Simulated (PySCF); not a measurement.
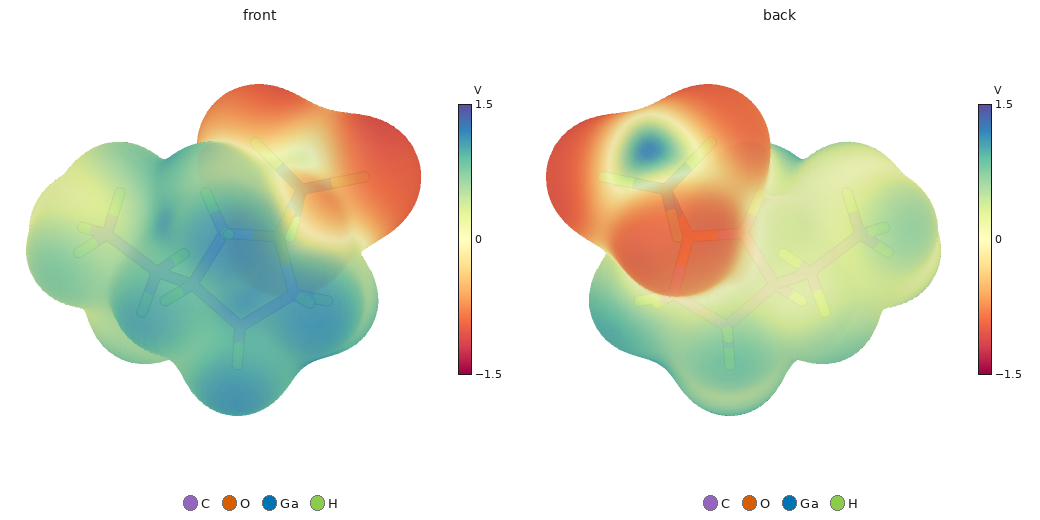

Figure 1: C$_{6}$H$_{15}$GaO. The electrostatic potential painted on the density surface at 0.002 e/bohr³, seen from the front and from behind; red is negative and blue positive.

Geometry: PBE0-D3(BJ)/def2-SVP.

The calculation used wB97X-D/def2-SVPD, SCF density, gas phase (PySCF).

```yaml
atoms:
  - { symbol: C, position_ang: [-2.4739, 1.1821, 0.0773] }
  - { symbol: C, position_ang: [-1.4382, 0.3777, -0.6902] }
  - { symbol: C, position_ang: [-0.7956, -0.7504, 0.1173] }
  - { symbol: C, position_ang: [0.1792, -1.5981, -0.7373] }
  - { symbol: C, position_ang: [1.5370, -1.4396, -0.0576] }
  - { symbol: O, position_ang: [1.4232, -0.2464, 0.7177] }
  - { symbol: Ga, position_ang: [2.3547, 1.5218, 0.0030] }
  - { symbol: C, position_ang: [0.1006, -0.2452, 1.2531] }
  - { symbol: H, position_ang: [-2.0385, 1.6853, 0.9549] }
  - { symbol: H, position_ang: [-3.2964, 0.5412, 0.4347] }
  - { symbol: H, position_ang: [-2.9143, 1.9661, -0.5560] }
  - { symbol: H, position_ang: [-0.6412, 1.0425, -1.0669] }
  - { symbol: H, position_ang: [-1.9081, -0.0667, -1.5840] }
  - { symbol: H, position_ang: [-1.5936, -1.3834, 0.5388] }
  - { symbol: H, position_ang: [0.2152, -1.2057, -1.7639] }
  - { symbol: H, position_ang: [-0.1196, -2.6539, -0.7951] }
  - { symbol: H, position_ang: [1.7606, -2.2753, 0.6274] }
  - { symbol: H, position_ang: [2.3805, -1.3116, -0.7484] }
  - { symbol: H, position_ang: [1.4624, 2.5366, 0.8261] }
  - { symbol: H, position_ang: [2.0083, 1.3110, -1.5325] }
  - { symbol: H, position_ang: [3.8353, 1.2279, 0.4638] }
  - { symbol: H, position_ang: [0.0821, -0.9229, 2.1238] }
  - { symbol: H, position_ang: [-0.1172, 0.7758, 1.5911] }
```

Q: Describe the electrostatic potential map.

A: The most negative region (about −1.1 V, or −25 kcal/mol for a unit charge) lies over H21, the most positive (about +1.1 V, or +25 kcal/mol for a unit charge) over the C, Ga and H atoms.

Time and hardware: the TDDFT wB97X-D/def2-SVPD run behind this (23 atoms in its input) took 8.6 min of wall time on one thread of Arm Neoverse V2, with a peak memory of 1.6 GiB. The host was shared, so the time is rough.
